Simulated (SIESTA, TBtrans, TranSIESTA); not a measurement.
# Transport through 1,4-butanediamine between two C chains (relaxed at zero bias, lead layers held), part 2 of 5

Wanted: T(E) and the current-voltage curve of 1,4-butanediamine between two C chains (relaxed at zero bias, lead layers held). The current runs along the third cell vector; the first and last atoms are layers of the leads.

SIESTA 5.4.2, TranSIESTA 5.4.2 and TBtrans 5.4.2; PBE, numerical atomic orbitals (DZP), PseudoDojo norm-conserving files converted to PSML; Green functions with half-infinite leads (the session's first sound run).

So far. Step 2 (Relaxation with the leads held): The path lists 21 of the run's 22 geometries; the energy of the last one is missing from the table. From the first geometry to the last the energy changes by -2.03 eV. Step 3 (One principal layer of the lead): SIESTA lists orbital radii in bohr. The longest on the lead's atoms, 5.44 bohr, is 2.88 Å, so two such orbitals overlap up to 5.75 Å; the nearest atoms of layers two apart are 8.96 Å apart.

## (4) Self-consistent junction, 0 V, case first run

This step: PBE, numerical atomic orbitals (DZP), PseudoDojo norm-conserving files converted to PSML; open system by non-equilibrium Green functions (TranSIESTA 5.4.2).

System of this step: 1,4-butanediamine between two C chains as built, then relaxed. The cell holds 34 atoms: 20 C, 2 N and 12 H. Its edges and angles: a = 9.000 Å, b = 9.000 Å, c = 27.873 Å, α = 90.0°, β = 90.0°, γ = 90.0°. Regions: left electrode layer, 6 atoms (6 C); scattering region, 22 atoms (8 C, 2 N and 12 H); right electrode layer, 6 atoms (6 C). Vacuum lies along a and b. The structure's axis is c.

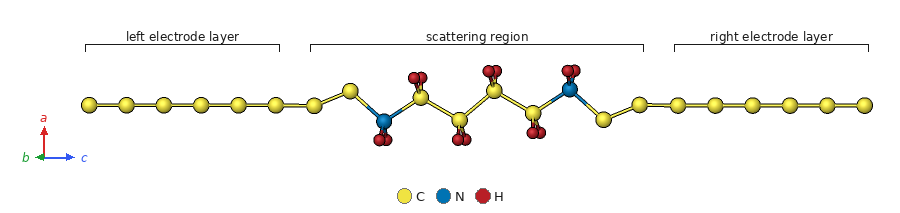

The cell of this step (carbon yellow, nitrogen blue, hydrogen red).

Now the junction itself. A periodic cycle gives a start, then the density is found from Green functions with open boundaries, summed on a complex contour that starts below the deepest valence shell.

Input file DEV.fdf:

```
SystemLabel DEV
NumberOfAtoms 34
NumberOfSpecies 3
%block ChemicalSpeciesLabel
  1 6 C
  2 7 N
  3 1 H
%endblock ChemicalSpeciesLabel
LatticeConstant 1.0 Ang
%block LatticeVectors
  9.000000 0.000000 0.000000
  0.000000 9.000000 0.000000
  0.000000 0.000000 27.873233
%endblock LatticeVectors
AtomicCoordinatesFormat Ang
%block AtomicCoordinatesAndAtomicSpecies
  4.500000 4.500000 0.640000 1
  4.500000 4.500000 1.920000 1
  4.500000 4.500000 3.200000 1
  4.500000 4.500000 4.480000 1
  4.500000 4.500000 5.760000 1
  4.500000 4.500000 7.040000 1
  4.481886 4.500001 8.357734 1
  4.983786 4.500003 9.593892 1
  3.953012 4.500007 10.752047 2
  3.322266 5.333634 10.706898 3
  3.322270 3.666376 10.706908 3
  5.432571 5.387819 11.900555 3
  5.432575 3.612213 11.900565 3
  4.765677 4.500016 12.012110 1
  4.002750 4.500022 13.341373 1
  3.335467 5.396690 13.411485 3
  3.335462 3.603358 13.411490 3
  5.664536 3.603355 14.461742 3
  5.664537 5.396688 14.461742 3
  4.997251 4.500022 14.531858 1
  4.234324 4.500022 15.861114 1
  3.567425 3.612221 15.972669 3
  3.567434 5.387828 15.972676 3
  5.677738 3.666382 17.166315 3
  5.677738 5.333640 17.166330 3
  5.047003 4.500011 17.121187 2
  4.016267 4.499999 18.279548 1
  4.518079 4.500002 19.515162 1
  4.500000 4.500000 20.833233 1
  4.500000 4.500000 22.113233 1
  4.500000 4.500000 23.393233 1
  4.500000 4.500000 24.673233 1
  4.500000 4.500000 25.953233 1
  4.500000 4.500000 27.233233 1
%endblock AtomicCoordinatesAndAtomicSpecies
XC.Functional GGA
XC.Authors PBE
PAO.BasisSize DZP
PAO.EnergyShift 0.01 Ry
PAO.SplitNorm 0.15
Mesh.Cutoff 300 Ry
ElectronicTemperature 300 K
Spin non-polarized
MaxSCFIterations 200
SCF.MustConverge true
SCF.DM.Tolerance 0.002
SCF.H.Tolerance 0.03 eV
TS.SCF.DM.Tolerance 0.0001
TS.SCF.H.Tolerance 2.205e-04 Ry
SCF.Mixer.Method Pulay
SCF.Mixer.Weight 0.1
SCF.Mixer.History 10
WriteMullikenPop 1
%block kgrid.MonkhorstPack
  1 0 0 0.0
  0 1 0 0.0
  0 0 6 0.0
%endblock kgrid.MonkhorstPack
%block TS.Elecs
  Left
  Right
%endblock TS.Elecs
%block TS.Elec.Left
  HS ELEC.TSHS
  DM-init bulk
  chemical-potential Left
  semi-inf-direction -A3
  electrode-position 1
  bulk true
  Eta 0.0001 eV
  Out-of-core true
  tbt.Out-of-core false
%endblock TS.Elec.Left
%block TS.Elec.Right
  HS ELEC.TSHS
  DM-init bulk
  chemical-potential Right
  semi-inf-direction +A3
  electrode-position end -1
  bulk true
  Eta 0.0001 eV
  Out-of-core true
  tbt.Out-of-core false
%endblock TS.Elec.Right
%block TS.ChemPots
  Left
  Right
%endblock TS.ChemPots
%block TS.ChemPot.Left
  mu V/2
  contour.eq
    begin
      C-Left
      T-Left
    end
%endblock TS.ChemPot.Left
%block TS.Contour.C-Left
  part circle
  from -40.0 eV + V/2 to -10 kT + V/2
  points 25
  method g-legendre
%endblock TS.Contour.C-Left
%block TS.Contour.T-Left
  part tail
  from prev to inf
  points 10
  method g-fermi
%endblock TS.Contour.T-Left
%block TS.ChemPot.Right
  mu -V/2
  contour.eq
    begin
      C-Right
      T-Right
    end
%endblock TS.ChemPot.Right
%block TS.Contour.C-Right
  part circle
  from -40.0 eV - V/2 to -10 kT - V/2
  points 25
  method g-legendre
%endblock TS.Contour.C-Right
%block TS.Contour.T-Right
  part tail
  from prev to inf
  points 10
  method g-fermi
%endblock TS.Contour.T-Right
TS.Elecs.Neglect.Principal true
TS.Contours.Eq.Pole 2.5 eV
%block TS.Contours.nEq
  neq
%endblock TS.Contours.nEq
%block TS.Contour.nEq.neq
  part line
  from -|V|/2 - 5 kT to |V|/2 + 5 kT
  delta 0.02 eV
  method mid-rule
%endblock TS.Contour.nEq.neq
SaveElectrostaticPotential true
DM.UseSaveDM true
SolutionMethod transiesta
TS.Voltage 0 eV
TS.SCF.dQ.Converge false
TS.Contours.nEq.Eta 0.005 eV
```

The run is started by

```console
> OMP_NUM_THREADS=1 mpirun -n 4 siesta DEV.fdf > main.scf0.out
```

The program printed:

```text
[set-up: chosen lines alone; mixer, timer, moment and ruler lines and repeats of a warning are left out throughout]
                           *  WELCOME TO SIESTA  *
reinit: Reading from file DEV.fdf
reinit: System Label: DEV
# WARNING: This information might be incomplete!
siesta: System type = chain
initatomlists: Number of atoms, orbitals, and projectors:     34   346   236
redata: Spin configuration                          = none
redata: Mesh Cutoff                                 =   300.0000 Ry
redata: Max. number of SCF Iter                     =      200
Total number of electrons:   102.000000
siesta: k-grid: Number of k-points = 4
ts: Voltage                                         =    0.0000 Volts
ts: Electronic temperature                          =  300.000000 K
ts: Solution method                                 =    BTD
ts:           >> Electrodes <<
ts: >> Left
ts:   Semi-infinite direction for electrode         = negative wrt. E3
ts:   Chemical shift                                =    0.000000 eV
ts:   Electronic temperature                        =  300.000000 K
ts:   Bulk H, S in electrode region                 =    T
ts: >> Right
ts:   Semi-infinite direction for electrode         = positive wrt. E3
ts:   Chemical shift                                =    0.000000 eV
ts:   Electronic temperature                        =  300.000000 K
ts:   Bulk H, S in electrode region                 =    T
ts:            >> Residual contour <<
ts:    Number of poles                              =   16
ts:          >> Equilibrium contour <<
 Left principal cell is perfect!
 Right principal cell is perfect!
Attempting to read DM, EDM from TSDE file... Failed...
Attempting to read DM from file... Failed...
transiesta: Initialization run using siesta
InitMesh: MESH = 96 x 96 x 300 = 2764800
InitMesh: Mesh cutoff (required, used) =   300.000   314.456 Ry
[...]
iscf     Eharris(eV)        E_KS(eV)     FreeEng(eV)     dDmax    Ef(eV) dHmax(eV)
   scf:    1    -4005.160196    -3994.715607    -3994.715608  1.937434 -5.759647 11.899686
   scf:    2    -4003.252134    -4000.677401    -4000.677401  0.118990 -5.804846  4.682381
   scf:    3    -4003.518190    -4002.159810    -4002.159810  0.048059 -5.556028  3.445879
   scf:    4    -4005.659376    -4004.352119    -4004.352119  0.145737 -4.829576  1.335594
   scf:    5    -4004.643040    -4004.547015    -4004.547015  0.028128 -4.635103  0.493099
   scf:    6    -4004.507104    -4004.555642    -4004.555642  0.034232 -4.528844  0.975400
   scf:    7    -4004.608031    -4004.586759    -4004.586759  0.010572 -4.526765  0.441069
   scf:    8    -4004.599717    -4004.594621    -4004.594621  0.005031 -4.521381  0.158190
   scf:    9    -4004.596676    -4004.595813    -4004.595813  0.001733 -4.524462  0.082920
   scf:   10    -4004.596102    -4004.596249    -4004.596249  0.002619 -4.527633  0.044915
   scf:   11    -4004.596353    -4004.596302    -4004.596302  0.000523 -4.530266  0.040424
   scf:   12    -4004.596444    -4004.596398    -4004.596398  0.001192 -4.533166  0.004743
SCF Convergence by DM+H criterion
max |DM_out - DM_in|         :     0.0011918642
max |H_out - H_in|      (eV) :     0.0047433501
SCF cycle converged after 12 iterations
[...]
*  WELCOME TO TRANSIESTA  *
[...]
transiesta: Initializing bulk DM in electrodes.
[...]
transiesta: Charge distribution, target =    102.00000
Total charge                  [Q]  :    101.69183
Device                        [D]  :     52.19329
Left                          [E1] :    22.36501
Left                 / device [C1] :     1.56704
Right                         [E2] :    22.36501
Right                / device [C2] :     1.56649
Other                         [O]  :      1.63499
Excess charge                [dQ]  : -3.08166E-01
ts-q:         D        E1        C1        E2        C2         dQ
ts-q:    52.269    22.365     1.594    22.365     1.593 -0.179E+00
[...]
iscf     Eharris(eV)        E_KS(eV)     FreeEng(eV)     dDmax    Ef(eV) dHmax(eV)
ts-scf:    1    -5232.847681    -5231.257500    -5231.257500  0.209353 -4.533166  0.611828
ts-q:    52.269    22.365     1.628    22.365     1.629 -0.109E+00
ts-scf:    2    -5233.798328    -5232.532300    -5232.532300  0.107525 -4.533166  0.537967
ts-q:    52.179    22.365     1.614    22.365     1.612 -0.230E+00
ts-scf:    3    -5229.242793    -5230.960342    -5230.960342  0.059057 -4.533166  0.289994
ts-q:    52.152    22.365     1.617    22.365     1.619 -0.247E+00
ts-scf:    4    -5231.121550    -5231.061070    -5231.061070  0.053936 -4.533166  0.267709
ts-q:    52.172    22.365     1.632    22.365     1.620 -0.211E+00
ts-scf:    5    -5232.326444    -5231.680696    -5231.680696  0.036750 -4.533166  0.355489
ts-q:    52.181    22.365     1.632    22.365     1.631 -0.191E+00
ts-scf:    6    -5232.563471    -5232.115520    -5232.115520  0.030867 -4.533166  0.237460
ts-q:    52.126    22.365     1.617    22.365     1.617 -0.275E+00
ts-scf:    7    -5229.655226    -5230.936683    -5230.936683  0.032856 -4.533166  0.297588
ts-q:    52.229    22.365     1.640    22.365     1.639 -0.127E+00
ts-scf:    8    -5235.204803    -5233.026048    -5233.026048  0.061602 -4.533166  0.684889
ts-q:    52.215    22.365     1.637    22.365     1.636 -0.148E+00
ts-scf:    9    -5232.375893    -5232.711202    -5232.711202  0.010982 -4.533166  0.539283
ts-q:    52.163    22.365     1.626    22.365     1.626 -0.220E+00
ts-scf:   10    -5230.561785    -5231.678767    -5231.678767  0.031243 -4.533166  0.050035
ts-q:    52.164    22.365     1.626    22.365     1.626 -0.219E+00
ts-scf:   11    -5231.709505    -5231.693761    -5231.693761  0.001274 -4.533166  0.059684
ts-q:    52.157    22.365     1.624    22.365     1.624 -0.229E+00
ts-scf:   12    -5231.386517    -5231.545332    -5231.545332  0.004297 -4.533166  0.012841
ts-q:    52.158    22.365     1.625    22.365     1.624 -0.228E+00
ts-scf:   13    -5231.589854    -5231.566889    -5231.566889  0.000619 -4.533166  0.002283
ts-q:    52.158    22.365     1.625    22.365     1.624 -0.227E+00
ts-scf:   14    -5231.578345    -5231.572439    -5231.572439  0.000151 -4.533166  0.000242
ts-q:    52.158    22.365     1.625    22.365     1.624 -0.227E+00
ts-scf:   15    -5231.571619    -5231.572038    -5231.572038  0.000018 -4.533166  0.000118
SCF Convergence by DM+H criterion
max |DM_out - DM_in|         :     0.0000178812
max |H_out - H_in|      (eV) :     0.0001177919
     Q(TS) - Q(dev)          :    -0.2274286661
SCF cycle converged after 15 iterations
[...]
siesta: E_KS(eV) =            -4003.5989
[...]
Max    1.720695    constrained
[...]
Max    0.550703    constrained
[...]
transiesta: Charge distribution, target =    102.00000
Total charge                  [Q]  :    101.77257
Device                        [D]  :     52.15828
Left                          [E1] :    22.36501
Left                 / device [C1] :     1.62479
Right                         [E2] :    22.36501
Right                / device [C2] :     1.62449
Other                         [O]  :      1.63499
Excess charge                [dQ]  : -2.27429E-01
[...]
siesta: Final energy (eV):
siesta:  Band Struct. =   -1427.038383
siesta:       Kinetic =    2744.908570
siesta:       Hartree =    5802.619626
siesta:         Edftu =       0.000000
siesta:       Eso     =       0.000000
siesta:    Ext. field =       0.000000
siesta:         Exch. =   -1307.121709
siesta:         Corr. =    -116.971965
siesta:     Bulk bias =       0.000000
siesta:   Exch.-corr. =   -1424.093674
siesta:  Ion-electron =  -14200.731784
siesta:       Ion-ion =    3073.698350
siesta:       Ekinion =       0.000000
siesta: D3 dispersion =       0.000000
siesta:         Total =   -4003.598912
ts:         E-dN  =       0.000000
ts:     Band Stru =    -830.679806
ts:       Kinetic =    1454.562224
ts:      Ion-elec =  -14138.358565
ts:         Total =   -5231.572038
siesta:         Fermi =      -4.533166
[...]
WARNING: BASIS_ENTHALPY and BASIS_HARRIS_ENTHALPY files are deprecated. They will be removed in future releases.
[...]
dhscf: Vacuum level (max, mean) =   -0.105711   -0.928695 eV
[...]
Job completed
Job completed
```

Run time: 28 s. Hardware: 4 MPI ranks of Arm Neoverse V1, shared host; peak memory 1.1 GiB.

Numbers from this step:

* orbitals: 346
* excess charge of the open region: -0.227 e

The open region is not held to a fixed charge; it ends 0.23 electron under neutrality, which is much: levels can be shifted.

## (5) T(E) at 0 V, case first run

This step: PBE, numerical atomic orbitals (DZP), PseudoDojo norm-conserving files converted to PSML; open system by non-equilibrium Green functions (TBtrans 5.4.2).

With the Hamiltonian fixed, the transmission follows on an energy grid along the real axis; no further self-consistency is needed.

Input file TBT.fdf:

```
TS.Voltage 0 eV
%block TBT.k
  1 0 0 0.0
  0 1 0 0.0
  0 0 1 0.0
%endblock TBT.k
%block TBT.Contour.line
  from -2.0125 eV to 2.0125 eV
  delta 0.025 eV
  method mid-rule
%endblock TBT.Contour.line
TBT.T.Bulk true
TBT.DOS.Gf true
TBT.T.Eig 3
TBT.Elecs.Eta 0.0001 eV
TBT.DOS.A true
TBT.Current.Orb true
%include DEV.fdf
```

The run is started by

```console
> OMP_NUM_THREADS=1 mpirun -n 4 tbtrans TBT.fdf > main.tbt0.out
```

The program printed:

```text
[set-up: chosen lines alone; mixer, timer, moment and ruler lines and repeats of a warning are left out throughout]
                           *  WELCOME TO TBtrans  *
reinit: Reading from file TBT.fdf
reinit: System Label: DEV
tbt: Number of transport k-points = 1
tbt: Electronic temperature (reference)             =  300.0000 K
tbt: No applied bias
tbt:           >> Electrodes <<
tbt: >> Left
tbt:   Chemical shift                               =    0.000000 eV
tbt:   Electronic temperature                       =  300.000000 K
tbt:   Electrode self-energy imaginary Eta          =  0.1000E-03 eV
tbt: >> Right
tbt:   Chemical shift                               =    0.000000 eV
tbt:   Electronic temperature                       =  300.000000 K
tbt:   Electrode self-energy imaginary Eta          =  0.1000E-03 eV
ts:              >> TBtrans contour <<
 Left principal cell is perfect!
 Right principal cell is perfect!
Region (22): [A]-device
  [ 7 -- 28 ]
  [ 1 -- 6 ]
  [ 7 -- 14 ]
  [ 29 -- 34 ]
  [ 21 -- 28 ]
Region (3): [TRI] device region
tbt: [memory] sum of electrode and sparse: 2.273 MB
tbt: Estimated file size of DEV.TBT.nc: 16.640 MB
[...]
Currents (ensure entire Fermi function window):
Left -> Right, V [V] / I [A]:  0.00000     V /  0.00000     A
Left -> Right, V [V] / P [W]:  0.00000     V /  0.00000     W
```

The job ended after 3.3 s (4 MPI ranks; peak memory 0.18 GiB).

This step gave:

```yaml
transmission_at_the_fermi_level: 5.10e-4
open_channels_of_the_lead: 2.000
conductance: 5.11e-4 G₀
thermopower: -10.42 μV/K
```

One spin. Transmission against energy, zero at the Fermi level:

```csv
energy (eV),transmission
-2.0000,3.9e-4
-1.7500,2.4e-4
-1.5000,1.6e-4
-1.2500,1.3e-4
-1.0000,1.4e-4
-0.7500,1.8e-4
-0.5000,2.5e-4
-0.2500,3.6e-4
0.0000,5.1e-4
0.2500,7.2e-4
0.5000,0.00102
0.7500,0.00143
1.0000,0.00205
1.2500,0.00303
1.5000,0.00474
1.7500,0.00811
2.0000,0.0159
```

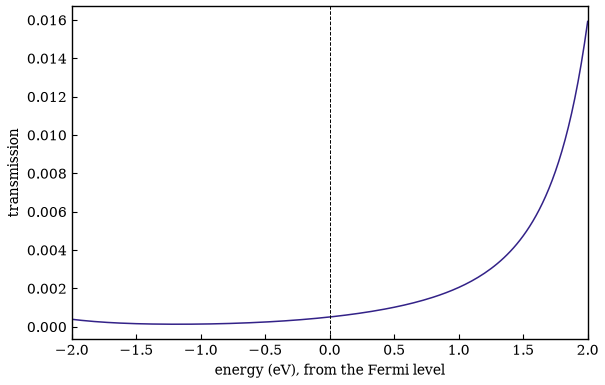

Transmission, plotted against energy.

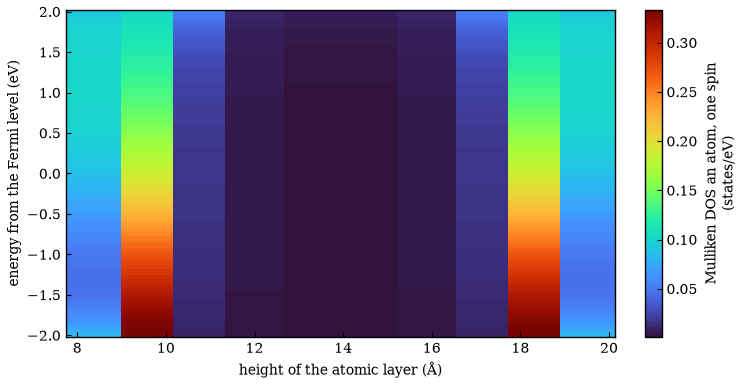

Mulliken DOS an atom, one spin over height of the atomic layer and energy from the Fermi level.

One spin. The open channels of the lead stays at 2.00 for energy from -2 to 2 eV.

One spin; device region. Density of states, device against energy, zero at the Fermi level; read off at these points:

```csv
energy (eV),"density of states, device (states/eV)"
-2.0,0.912
-1.5,0.808
-1.0,0.743
-0.5,0.704
0.0,0.674
0.5,0.650
1.0,0.639
1.5,0.663
2.0,0.815
```

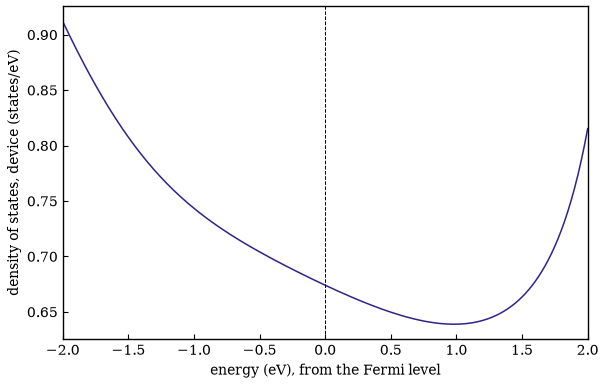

Density of states, device, plotted against energy.

Eigenchannel transmission against energy, zero at the Fermi level:

```csv
energy (eV),channel 1,channel 2
-2.0000,3.9e-4,1.2e-6
-1.7500,2.4e-4,9.1e-7
-1.5000,1.6e-4,6.6e-7
-1.2500,1.3e-4,4.4e-7
-1.0000,1.4e-4,2.5e-7
-0.7500,1.8e-4,9.8e-8
-0.5000,2.5e-4,1.1e-8
-0.2500,3.6e-4,1.6e-8
0.0000,5.1e-4,1.6e-7
0.2500,7.2e-4,5.0e-7
0.5000,0.00102,1.1e-6
0.7500,0.00143,2.2e-6
1.0000,0.00205,3.9e-6
1.2500,0.00302,6.7e-6
1.5000,0.00473,1.1e-5
1.7500,0.00809,1.7e-5
2.0000,0.0159,2.6e-5
```

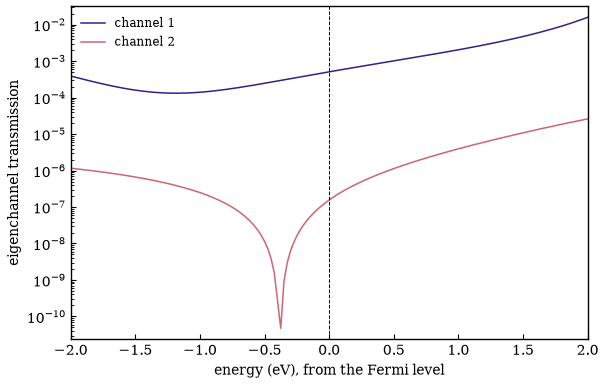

Eigenchannel transmission against energy.

The conductance is 5.1e-4 G0. At the Fermi level one eigenchannel carries it, with T = 5.1e-4. The thermopower is negative, since T(E) rises through the Fermi level. By hand: With G0 = 2e²/h = 77.48 µS, G = 5.1e-4 × 77.48 µS = 0.0396 µS, a resistance of 25.3 MΩ. Mott's formula S = −(π²k²T/3e) d ln T/dE has the factor 7.33 µV/K × eV at 300 K; T(−0.05 eV) = 4.75e-4 and T(+0.05 eV) = 5.48e-4 give a slope of 1.42 per eV and S ≈ -10.4 µV/K, against -10.4 from the full integral.

(Continued in part 3 of 5.)

[Logs are printed without paths, hosts, clocks, repeated set-up lines and the standing remarks that a program may print on its own settings, such as how far it seeks lower states.]

[Hosts, paths, dates, database ids (printed as entryN), source tags and the programs' standing remarks are cut or masked in the printed files.]

[The hand estimate by Mott's formula is printed only where it lies within 25 % of the full integral.]
